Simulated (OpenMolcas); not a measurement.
# [AlH3]− (SMILES [AlH3-]): a chain of runs

Wanted: the energy (UHF/pcseg-0), then the energy (CASSCF(3,3)/pcseg-0), then a single-point energy (CASPT2(3,3)/pcseg-0), then a single-point energy (SC-NEVPT2(3,3)/pcseg-0), then the energy (MRCI(3,3)/pcseg-0) of [AlH3]−. 

Program for the calculation: OpenMolcas 26.06.

### Step 1. The system as given

[AlH3]− has 4 atoms, charge -1, and is taken as a doublet. SMILES: `[AlH3-]`. The Al1–H4 distance was set to 2.949 Å, away from the relaxed value. At this shape a bond of the SMILES string is far longer than usual.

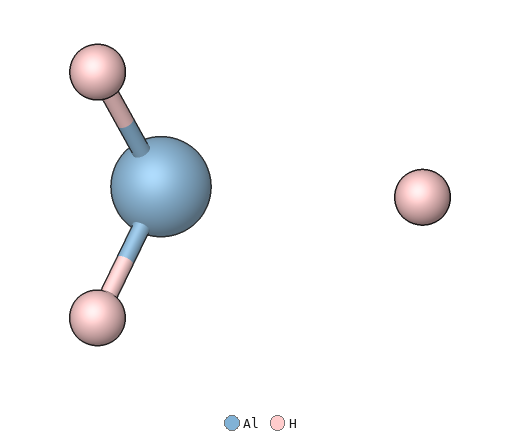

Viewed from a chosen angle; aluminium light blue, hydrogen pink.

### Step 2. The energy at UHF/pcseg-0 (run 1)

File step1.input:

```
&GATEWAY
 BASLIB=$CurrDir
 COORD
 4
 bohr
 Al    -2.00557389     2.25074318     0.35539890
 H     -0.80941505     2.81524217     3.24989241
 H     -4.25255274     0.09794828     1.03146732
 H      1.96389788    -0.99316446    -1.82866907
 BASIS=pcseg-0
 GROUP=NoSym

&SEWARD

&SCF
 UHF
 CHARGE=-1
 SPIN=2
 SCRAMBLE=0.25
 PRORBITALS=1 1
```

The basis set pcseg-0 is read from a file made from the Basis Set Exchange's data (not shown).

The run is started by

```bash
$ export MOLCAS_MEM=1860
$ pymolcas step1.input > step1.log
```

Standard output:

```text
--- Start Module: gateway ---
[...]
--- Stop Module: gateway /rc=_RC_ALL_IS_WELL_ ---
--- Start Module: seward ---
[...]
      Basis functions           19
--- Stop Module: seward /rc=_RC_ALL_IS_WELL_ ---
--- Start Module: scf ---
[...]
       Convergence after  20 Iterations
[...]
::    Total SCF energy                               -243.2216499793
[...]
      Total spin, S                                     0.6131894383
[...]
      Total electronic charge=   17.000000
      Total            charge=   -1.000000
[...]
      Dipole Moment (debye):
      Origin of the operator (angstrom)=   -1.0094    1.1052    0.2127
                   X= -2.9259E+00               Y=  3.3597E+00               Z=  4.3126E-01           Total=  4.4760E+00
      Center of Charge (angstrom)
[...]
--- Stop Module: scf /rc=_RC_ALL_IS_WELL_ ---
[...]
```

Wall time 1.6 s (1 thread of Arm Neoverse V2, shared host); peak memory 0.37 GiB.

### Step 3. The energy at CASSCF(3,3)/pcseg-0 (run 2)

File step2.input:

```
* AlH3 CASSCF

&gateway
 baslib=$CurrDir
 coord
 4
 bohr
 Al    -2.00557389     2.25074318     0.35539890
 H     -0.80941505     2.81524217     3.24989241
 H     -4.25255274     0.09794828     1.03146732
 H      1.96389788    -0.99316446    -1.82866907
 basis=pcseg-0
 group=NoSym

&seward

&rasscf
 fileorb=$CurrDir/step1.UnaOrb
 spin=2
 nactel=3 0 0
 inactive=7
 ras2=3
 orblisting=Nothing
```

The basis set pcseg-0 is read from a file made from the Basis Set Exchange's data (not shown).

The run is started by

```bash
$ export MOLCAS_MEM=1860
$ pymolcas step2.input > step2.log
```

Standard output:

```text
--- Start Module: gateway ---
[...]
--- Stop Module: gateway /rc=_RC_ALL_IS_WELL_ ---
--- Start Module: seward ---
[...]
      Basis functions           19
--- Stop Module: seward /rc=_RC_ALL_IS_WELL_ ---
--- Start Module: rasscf ---
[...]
      Number of active orbitals                  3
[...]
      Spin quantum number                      0.5
[...]
      Active orbitals                            3
[...]
      Number of CSFs                             8
[...]
      Number of root(s) required                 1
[...]
      Convergence after 11 iterations
[...]
      printout of CI-coefficients larger than  0.05 for root  1
      energy=    -243.243248
      conf/sym  111     Coeff  Weight
             1  2u0   0.97014 0.94117
             5  02u   0.11245 0.01265
             7  u02  -0.06472 0.00419
             8  0u2   0.20125 0.04050
      Natural orbitals and occupation numbers for root  1
      sym 1:   1.888638   1.008102   0.103261
      ************************************************************************************************************************
      *                                                    Final results                                                     *
[...]
::    RASSCF root number  1 Total energy:   -243.24324757
[...]
      Total electronic charge=   17.000000
      Total            charge=   -1.000000
[...]
      Dipole Moment (debye):
      Origin of the operator (angstrom)=   -1.0094    1.1052    0.2127
                   X= -3.0195E+00               Y=  3.7198E+00               Z=  1.3514E-01           Total=  4.7930E+00
      Center of Charge (angstrom)
[...]
--- Stop Module: rasscf /rc=_RC_ALL_IS_WELL_ ---
[...]
```

Wall time 1.5 s (1 thread of Arm Neoverse V2, shared host); peak memory 0.37 GiB.

### Step 4. The energy at CASPT2(3,3)/pcseg-0 (run 3)

File step3.input:

```
&GATEWAY
 BasLib = $CurrDir
 Coord
 4
 bohr
 Al    -2.00557389     2.25074318     0.35539890
 H     -0.80941505     2.81524217     3.24989241
 H     -4.25255274     0.09794828     1.03146732
 H      1.96389788    -0.99316446    -1.82866907
 Basis = pcseg-0
 Group = NoSym

&SEWARD

&RASSCF
 FileOrb = $CurrDir/step2.RasOrb
 Spin = 2
 Nactel = 3 0 0
 Inactive = 7
 Ras2 = 3
 OrbListing = Nothing

&CASPT2
 Imaginary = 0.1
 Frozen = 5
```

The basis set pcseg-0 is read from a file made from the Basis Set Exchange's data (not shown).

The run is started by

```bash
$ export MOLCAS_MEM=1860
$ pymolcas step3.input > step3.log
```

Standard output:

```text
--- Start Module: gateway ---
[...]
--- Stop Module: gateway /rc=_RC_ALL_IS_WELL_ ---
[...]
      Basis functions           19
[...]
--- Start Module: rasscf ---
[...]
      Number of active orbitals                  3
[...]
      Spin quantum number                      0.5
[...]
      Active orbitals                            3
[...]
      Number of CSFs                             8
[...]
      Number of root(s) required                 1
[...]
      Convergence after  4 iterations
[...]
      printout of CI-coefficients larger than  0.05 for root  1
      energy=    -243.243248
      conf/sym  111     Coeff  Weight
             1  2u0   0.97014 0.94117
             5  02u   0.11245 0.01265
             7  u02  -0.06473 0.00419
             8  0u2   0.20125 0.04050
      Natural orbitals and occupation numbers for root  1
      sym 1:   1.888637   1.008102   0.103261
      ************************************************************************************************************************
      *                                                    Final results                                                     *
[...]
::    RASSCF root number  1 Total energy:   -243.24324757
[...]
      Total electronic charge=   17.000000
      Total            charge=   -1.000000
[...]
      Dipole Moment (debye):
      Origin of the operator (angstrom)=   -1.0094    1.1052    0.2127
                   X= -3.0195E+00               Y=  3.7198E+00               Z=  1.3514E-01           Total=  4.7929E+00
      Center of Charge (angstrom)
[...]
--- Stop Module: rasscf /rc=_RC_ALL_IS_WELL_ ---
--- Start Module: caspt2 ---
[...]
 ###    WARNING: User changed nr of frozen orbitals.                         ###
 ###############################################################################
[...]
      E2 (Variational):          -0.0325855737
      Total energy:            -243.2758331392
[...]
      Reference weight:           0.98155
[...]
::    CASPT2 Root  1     Total energy:   -243.27583314
[...]
--- Stop Module: caspt2 /rc=_RC_ALL_IS_WELL_ ---
[...]
```

It took 1.4 s on 1 thread of Arm Neoverse V2, shared host; peak memory 0.37 GiB.

### Step 5. A single-point energy at SC-NEVPT2(3,3)/pcseg-0 (run 4)

File step4.inp:

```
&GATEWAY
BASLIB=$CurrDir
COORD
4
bohr
Al    -2.00557389     2.25074318     0.35539890
H     -0.80941505     2.81524217     3.24989241
H     -4.25255274     0.09794828     1.03146732
H      1.96389788    -0.99316446    -1.82866907
BASIS=pcseg-0
GROUP=NoSym
&SEWARD
&RASSCF
FILEORB=$CurrDir/step2.RasOrb
SPIN=2
NACTEL=3 0 0
INACTIVE=7
RAS2=3
ORBLISTING=Nothing
&CASPT2
SC-NEVPT2
FROZEN=5
```

The basis set pcseg-0 is read from a file made from the Basis Set Exchange's data (not shown).

The run is started by

```bash
$ export MOLCAS_MEM=1860
$ pymolcas step4.inp > step4.log
```

Standard output:

```text
--- Start Module: gateway ---
[...]
--- Stop Module: gateway /rc=_RC_ALL_IS_WELL_ ---
[...]
      Basis functions           19
[...]
--- Start Module: rasscf ---
[...]
      Number of active orbitals                  3
[...]
      Spin quantum number                      0.5
[...]
      Active orbitals                            3
[...]
      Number of CSFs                             8
[...]
      Number of root(s) required                 1
[...]
      Convergence after  4 iterations
[...]
      printout of CI-coefficients larger than  0.05 for root  1
      energy=    -243.243248
      conf/sym  111     Coeff  Weight
             1  2u0   0.97014 0.94117
             5  02u   0.11245 0.01265
             7  u02  -0.06473 0.00419
             8  0u2   0.20125 0.04050
      Natural orbitals and occupation numbers for root  1
      sym 1:   1.888637   1.008102   0.103261
      ************************************************************************************************************************
      *                                                    Final results                                                     *
[...]
::    RASSCF root number  1 Total energy:   -243.24324757
[...]
      Total electronic charge=   17.000000
      Total            charge=   -1.000000
[...]
      Dipole Moment (debye):
      Origin of the operator (angstrom)=   -1.0094    1.1052    0.2127
                   X= -3.0195E+00               Y=  3.7198E+00               Z=  1.3514E-01           Total=  4.7929E+00
      Center of Charge (angstrom)
[...]
--- Stop Module: rasscf /rc=_RC_ALL_IS_WELL_ ---
--- Start Module: caspt2 ---
[...]
 ###    WARNING: User changed nr of frozen orbitals.                         ###
 ###############################################################################
[...]
      E2 (Variational):          -0.0320681824
[...]
      E2 (Variational):          -0.0320230605
      Total energy:            -243.2752706260
[...]
      Reference weight:           0.98207
[...]
::    SC-NEVPT2 Root  1     Total energy:   -243.27527063
[...]
--- Stop Module: caspt2 /rc=_RC_ALL_IS_WELL_ ---
[...]
```

Run time: 1.4 s. Hardware: 1 thread of Arm Neoverse V2, shared host; peak memory 0.37 GiB.

### Step 6. The energy at MRCI(3,3)/pcseg-0 (run 5)

File step5.inp:

```
&GATEWAY
  BASLIB=$CurrDir
  COORD
  4
  bohr
  Al    -2.00557389     2.25074318     0.35539890
  H     -0.80941505     2.81524217     3.24989241
  H     -4.25255274     0.09794828     1.03146732
  H      1.96389788    -0.99316446    -1.82866907
  BASIS=pcseg-0
  GROUP=NoSym

&SEWARD

&RASSCF
  FILEORB=$CurrDir/step2.RasOrb
  SPIN=2
  NACTEL=3 0 0
  INACTIVE=7
  RAS2=3
  ORBLISTING=Nothing

&MOTRA
  LUMORB
  FROZEN=5

&GUGA
  ELECTRONS=7
  SPIN=2
  INACTIVE=2
  ACTIVE=3
  CIALL=1

&MRCI
  SDCI
```

The basis set pcseg-0 is read from a file made from the Basis Set Exchange's data (not shown).

The run is started by

```bash
$ export MOLCAS_MEM=1860
$ pymolcas step5.inp > step5.log
```

Standard output:

```text
--- Start Module: gateway ---
[...]
--- Stop Module: gateway /rc=_RC_ALL_IS_WELL_ ---
[...]
      Basis functions           19
[...]
      Number of active orbitals                  3
[...]
      Spin quantum number                      0.5
[...]
      Active orbitals                            3
[...]
      Number of CSFs                             8
[...]
      Number of root(s) required                 1
[...]
      Convergence after  4 iterations
[...]
      printout of CI-coefficients larger than  0.05 for root  1
      energy=    -243.243248
      conf/sym  111     Coeff  Weight
             1  2u0   0.97014 0.94117
             5  02u   0.11245 0.01265
             7  u02  -0.06473 0.00419
             8  0u2   0.20125 0.04050
      Natural orbitals and occupation numbers for root  1
      sym 1:   1.888637   1.008102   0.103261
      ************************************************************************************************************************
      *                                                    Final results                                                     *
[...]
::    RASSCF root number  1 Total energy:   -243.24324757
[...]
      Dipole Moment (debye):
      Origin of the operator (angstrom)=   -1.0094    1.1052    0.2127
                   X= -3.0195E+00               Y=  3.7198E+00               Z=  1.3514E-01           Total=  4.7929E+00
      Center of Charge (angstrom)
[...]
      *** WARNING: Default frozen orbitals is overwritten by user input.
      *** Default values:   2
[...]
--- Start Module: guga ---
[...]
--- Stop Module: guga /rc=_RC_ALL_IS_WELL_ ---
--- Start Module: mrci ---
[...]
       (But an ACPF correction will be computed)
       USE THE DEFAULT ACPF G-VALUE GFAC=  0.28571428571428570
[...]
                      CI ENERGY:  -243.28938404
[...]
                ACPF CORRECTION:    -0.00141332
[...]
      Total electronic charge=   17.000000
      Total            charge=   -1.000000
[...]
     ACPF CORRECTION:     -0.00141332
[...]
  CI State   1     Total energy:   -243.28938404     QDav:     -0.00200319     QACPF:     -0.00141332
[...]
--- Stop Module: mrci /rc=_RC_ALL_IS_WELL_ ---
[...]
```

It took 1.5 s on 1 thread of Arm Neoverse V2, shared host; peak memory 0.37 GiB.

### Step 7. Outcome

```
                                              quantity          value
                      run 1, UHF/pcseg-0: total energy  -243.22165 Eh
run 1, UHF/pcseg-0: HOMO energy (highest over α and β)       -1.46 eV
 run 1, UHF/pcseg-0: LUMO energy (lowest over α and β)        5.75 eV
                              run 1, UHF/pcseg-0: ⟨S²⟩          0.989
              run 2, CASSCF(3,3)/pcseg-0: total energy  -243.24325 Eh
              run 3, CASPT2(3,3)/pcseg-0: total energy  -243.27583 Eh
           run 4, SC-NEVPT2(3,3)/pcseg-0: total energy  -243.27527 Eh
                run 5, MRCI(3,3)/pcseg-0: total energy  -243.28938 Eh
```

In words: ⟨S²⟩ (run 1, UHF/pcseg-0) is 0.99 where a pure doublet has 0.75: the reference is spin-contaminated. Mulliken charges (run 1, UHF/pcseg-0) run from -0.44 on H2 to +0.24 on Al1; they depend strongly on the basis. Mulliken charges (run 3, CASPT2(3,3)/pcseg-0) of the CASSCF density run from -0.42 on H2 to +0.22 on Al1; they depend strongly on the basis. Mulliken charges (run 5, MRCI(3,3)/pcseg-0) of the CASSCF density run from -0.42 on H2 to +0.22 on Al1; they depend strongly on the basis.
